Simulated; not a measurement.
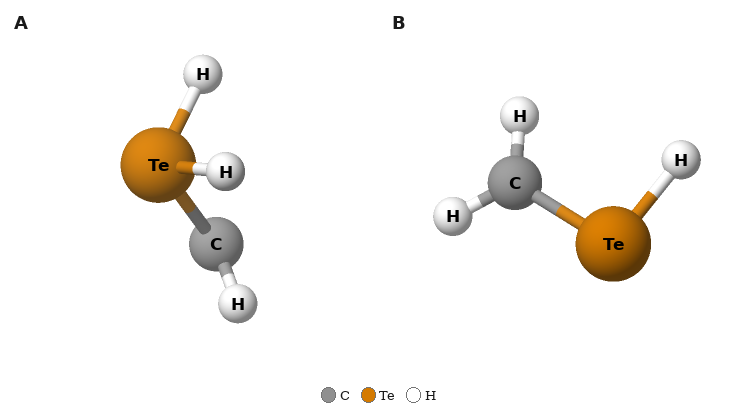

2 stationary structures of one formula. The species has charge +1 and is a spin singlet. Geometries: PBE0-D4/def2-TZVP. Electronic energies: PBE0-D4/def2-TZVP, without zero-point energy. No frequency run is at hand to confirm each as a minimum.

Rank them by energy, lowest first.

B is lowest (Cs); A lies 363.8 kJ/mol above it (C1).

Give E(B) − E(A) in kJ/mol at these levels too: ωB97M-V/def2-TZVPP; PBE0-D4/def2-TZVPP; B3LYP-D4/def2-TZVPP; RHF-CCSD(T) (frozen core)/def2-TZVPP; r2SCAN-D4/def2-TZVPP; PBE0-D4/def2-TZVP; PBE-D4/def2-TZVPP.

```
                               level  E(B) − E(A) (kJ/mol)
                  ωB97M-V/def2-TZVPP                −352.3
                  PBE0-D4/def2-TZVPP                −363.9
                 B3LYP-D4/def2-TZVPP                −358.6
RHF-CCSD(T) (frozen core)/def2-TZVPP                −361.7
                r2SCAN-D4/def2-TZVPP                −367.5
                   PBE0-D4/def2-TZVP                −363.8
                   PBE-D4/def2-TZVPP                −366.5
```

Timing: 14 timed runs behind this (inputs of 5 atoms) needed 0.8 to 9 s of wall time each (median 1.6 s), on 2 threads of Arm Neoverse V2. Among them: PBE-D4/def2-TZVPP (2 runs), 0.8 s each; PBE0-D4/def2-TZVP, 9 s. Each time covers all that its run computed. The hosts were shared with other jobs. The program was a development build.
